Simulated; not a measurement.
ZrNH5O2F2: several calculations on one system

Part 1: Relaxation

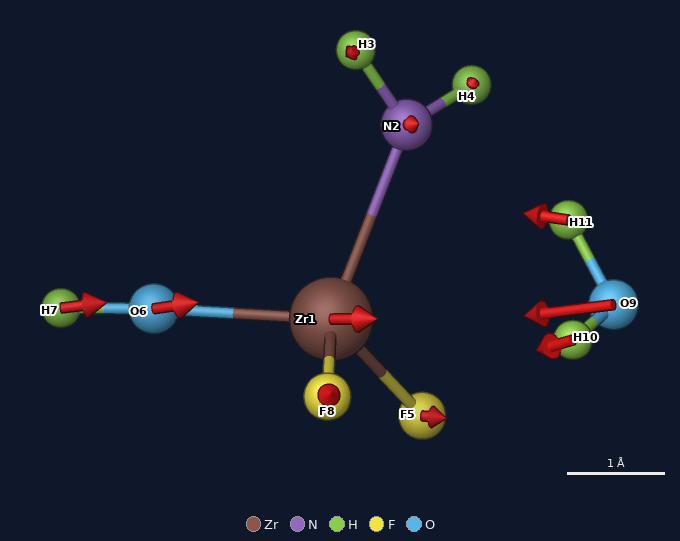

A relaxation of ZrNH$_{5}$O$_{2}$F$_{2}$. The starting structure is drawn; red arrows show the displacements, magnified 2 times. The two geometries are superimposed by the best rigid fit.

Style: ball-and-stick. Shown from a free direction.

The run was meant to prepare an end point of a later path (reaction) calculation, from a guessed geometry; whether the relaxed structure still is that end point isn't judged here.

Computed with an electronic-structure code, RKS PBE-D4/def2-SVP.

Input file:
```yaml
crystal:
  periodic: [false, false, false]
  atoms:
    - { symbol: Zr, position_ang: [-0.046451, 0.117978, 0.043884] }
    - { symbol: "N", position_ang: [-0.033293, 0.054158, 2.205266] }
    - { symbol: H, position_ang: [-0.882026, 0.126839, 2.779184] }
    - { symbol: H, position_ang: [0.753878, 0.385365, 2.776681] }
    - { symbol: F, position_ang: [1.67751, 0.556907, -0.664147] }
    - { symbol: O, position_ang: [-1.275521, 1.469528, -0.518292] }
    - { symbol: H, position_ang: [-1.992432, 2.028814, -0.847417] }
    - { symbol: F, position_ang: [-0.805937, -1.538587, -0.602391] }
    - { symbol: O, position_ang: [1.512196, -2.460429, 1.277443] }
    - { symbol: H, position_ang: [0.840389, -3.024288, 0.846578] }
    - { symbol: H, position_ang: [0.962086, -1.951885, 1.93311] }
basis:
  gaussian: { orbitals: def2-SVP }
hamiltonian:
  xc: pbe
  dispersion: d4
relax:
  f_tol: 0.03
  max_steps: 50
```

Command:
```bash
dft run input.yaml --threads 4 --pin off --max-ram 5120MiB --backend cpu --events-out ev --progress --plain --runs-dir out
```

### Atoms of which element are displaced furthest, and by how much?

Oxygen: up to 0.55 Å, against 0.28 Å for zirconium.

### Describe the change and its energy.

O9 moves most after the best rigid fit: 0.55 Å. Largest moves by element: O 0.55 Å, Zr 0.28 Å, H 0.28 Å, F 0.15 Å, N 0.09 Å. Among the contacts that change: Zr1–O9 3.256 → 2.428 Å, Zr1–H10 3.362 → 2.820 Å, Zr1–H11 2.978 → 2.484 Å, Zr1–N2 2.162 → 2.104 Å. New bonds form, among them: Zr1–O9 (3.26 → 2.43 Å). Bond angles that change, for instance: N2–Zr1–O6 108.6° → 102.7°, O6–Zr1–F8 104.8° → 98.9°, F5–Zr1–F8 115.2° → 120.7°. After 8 geometry steps the energy has fallen by 0.433 eV. Largest force component: 1.5 eV/Å at the start, 0.014 eV/Å at the end. The run took 17 s on 4 threads of Arm Neoverse V1 (shared host), peak memory 0.18 GiB.

Limits of the set-up: the start holds two separate molecules, 2.3 Å apart at their closest, whose relative position is a soft coordinate.

Part 2: Relaxation

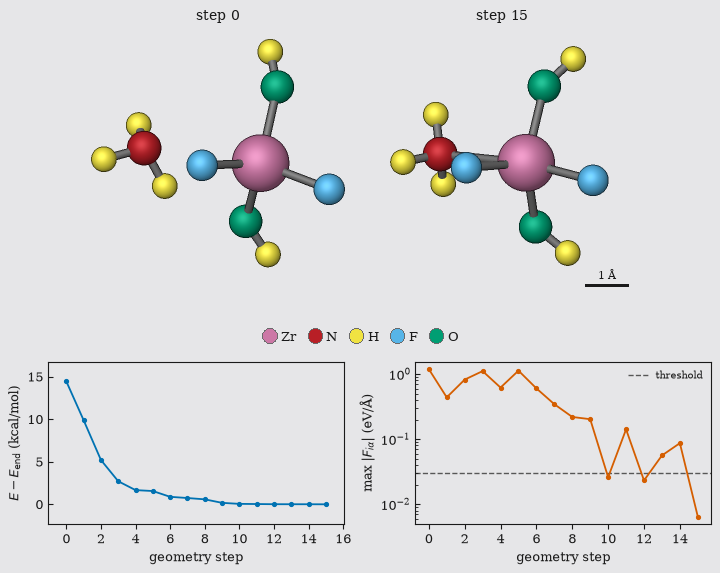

First and last geometry of a relaxation of ZrNH$_{5}$O$_{2}$F$_{2}$, with the history of the run. A ball-and-stick model, seen at a tilt.

The run was meant to prepare an end point of a later path (reaction) calculation, from a guessed geometry; whether the relaxed structure still is that end point isn't judged here.

These are results of RKS PBE-D4/def2-SVP, not measurements. Set-up: no spin polarisation; force threshold 0.03 eV/Å; at most 50 steps.

> Read the history and describe the run.

It converged. After 15 geometry steps the energy has fallen by 14.4 kcal/mol. Largest force component: 1.2 eV/Å at the start, 0.0065 eV/Å at the end. The forces were under the threshold at step 10 (counted from 0), but the run went on from there. The atom that moves furthest after the best rigid fit is an H atom (0.80 Å). Largest moves by element: H 0.80 Å, F 0.56 Å, Zr 0.53 Å, O 0.52 Å, N 0.42 Å. Among the contacts that change: H–Zr 4.136 → 3.028 Å, H–Zr 4.028 → 3.013 Å, N–Zr 3.394 → 2.463 Å, H–Zr 3.229 → 2.944 Å. New bonds form, among them: N–Zr (3.39 → 2.46 Å). Among the angles between lasting bonds that change: F–Zr–O 104.5° → 96.1°, Zr–O–H 155.7° → 148.1°, F–Zr–O 111.7° → 119.0°. The run took 28 s on 4 threads of Arm Neoverse V1, on a shared host, peak memory 0.19 GiB.

Limits of the set-up: the start holds two separate molecules, 2.2 Å apart at their closest, whose relative position is a soft coordinate.

Part 3: Path

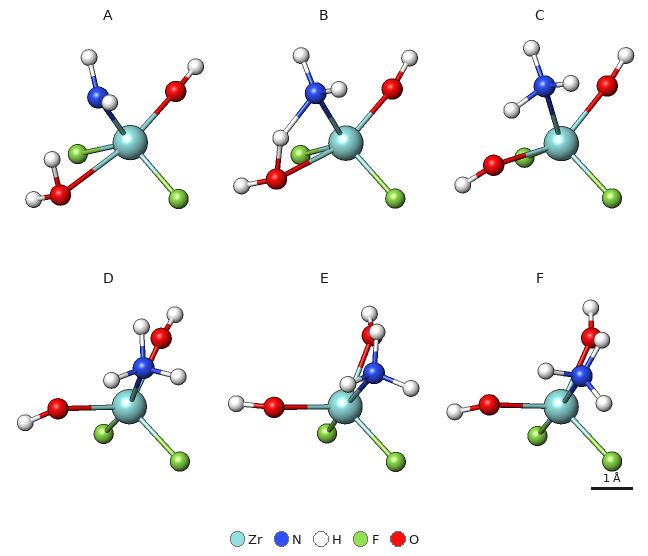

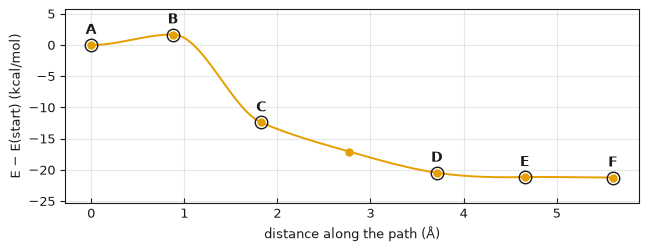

A search for the minimum-energy path of ZrNH5O2F2 by the nudged elastic band. Images are numbered from 0 (start) to 6 (end). Frames A to F are images 0, 1, 2, 4, 5, 6. The picture is a ball-and-stick view, seen from a free direction.

These are results of an electronic-structure code, RKS PBE-D4/def2-SVP, not measurements. Set-up: 5 movable images; climbing image; force threshold 0.05 eV/Å; iteration limit 60; starting path through a guess of the saddle point.

### Describe the mechanism and the energy profile.

The highest point, image 1, lies 1.7 kcal/mol above the start and 22.9 kcal/mol above the end; the end is at −21.2 kcal/mol relative to the start. A hydrogen atom shifts from one atom to another. Breaking: H–O (1.00 → 2.54 Å). Forming: H–N (1.93 → 1.03 Å). The band is converged.

The run took 3.3 min on 4 threads of Arm Neoverse V1, with other jobs on the host, peak memory 0.19 GiB.
